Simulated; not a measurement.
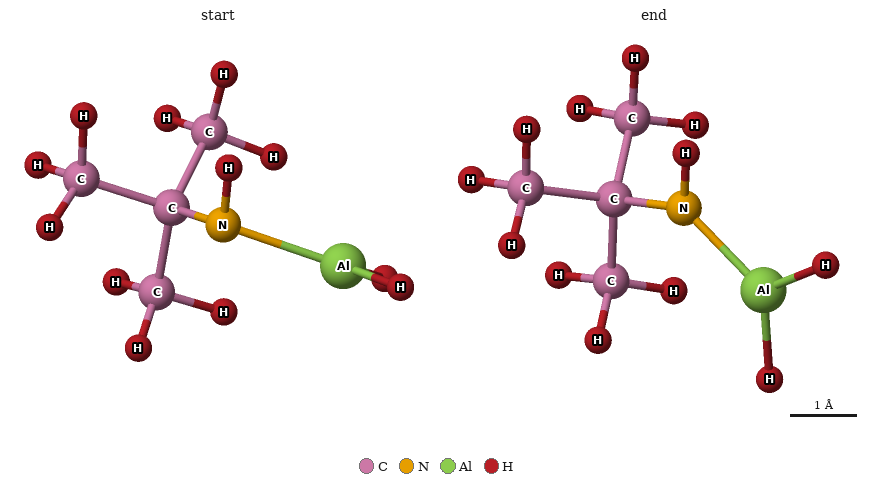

The structure of C4H12AlN (coarse preliminary run) before (left) and after (right) a relaxation, at one scale.

A ball-and-stick model, seen from a free direction.

The start comes from a force field.

All numbers below come from RKS PBE-D4/def2-SVP. Set-up: force threshold 0.03 eV/Å; at most 200 steps.

**What changed between the two?**

After 16 accepted moves (18 points after the start) the energy has fallen by 82.6 kJ/mol. Largest force component: 3.9 eV/Å at the start, 0.02 eV/Å at the end. The line search rejected the trial steps at points 11, 16 of the run, counted from 0. The forces were under the threshold at step 12 (counted from 0), but the run went on from there. An H atom moves most after the best rigid fit: 1.95 Å. Largest moves by element: H 1.95 Å, N 0.56 Å, Al 0.51 Å, C 0.39 Å. Among the contacts that change: Al–N 1.953 → 1.797 Å, C–H 1.180 → 1.109 Å, C–H 1.153 → 1.110 Å, H–N 1.067 → 1.028 Å. Bond angles that change, for instance: C–N–Al 119.3° → 135.2°, Al–N–H 104.2° → 114.8°, H–C–H 114.6° → 107.7°.

Time and hardware: the run behind this (18 atoms in its input) took 44 s of wall time on 4 threads of Arm Neoverse V1. Command: `dft run in.yaml --threads 4 --pin off --events-out ev --progress --plain --max-ram 11315MiB`. The host was shared, so the time is rough. The program was a development build.
